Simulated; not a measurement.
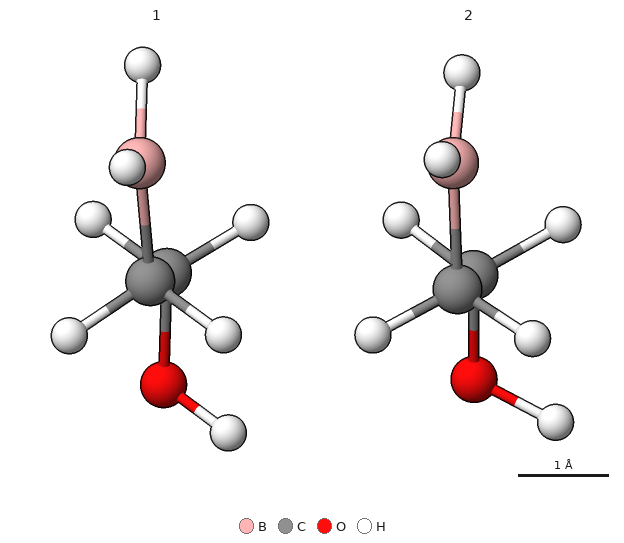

Two geometries of C2H7BO (coarse preliminary run), drawn at one scale. One is the start of a relaxation, the other its converged end. A ball-and-stick model, seen from a free direction.

All numbers below come from an electronic-structure code, RKS PBE-D4/def2-SVP. Settings: force threshold 0.03 eV/Å; at most 200 steps.

Question: Which geometry has the lower energy?

Answer: Structure 1 is the relaxed one. The start comes from a force field. Over 5 accepted moves (6 points after the start) the energy falls by 47.8 kJ/mol. Largest force component: 3.1 eV/Å at the start, 0.015 eV/Å at the end. The line search rejected the trial step at point 3 of the run, counted from 0. The largest move after the best rigid fit is that of an H atom, 0.23 Å. Largest moves by element: H 0.23 Å, C 0.12 Å, B 0.08 Å, O 0.08 Å. Near-neighbour distances that change, for instance: H–O 1.054 → 0.975 Å, B–H 1.148 → 1.220 Å, C–H 1.179 → 1.119 Å, C–O 1.365 → 1.417 Å. Among the angles between lasting bonds that change: H–C–H 111.9° → 102.2°, B–C–C 109.8° → 118.5°, O–C–H 107.2° → 112.0°.

A run of the calculation behind this (11 atoms in its input) took 6 s of wall time on 2 threads of Intel Xeon 6975P-C. The command was `dft run in.yaml --threads 2 --pin off --events-out ev --progress --plain --max-ram 4352MiB`. The host was shared, and the program was a development build.
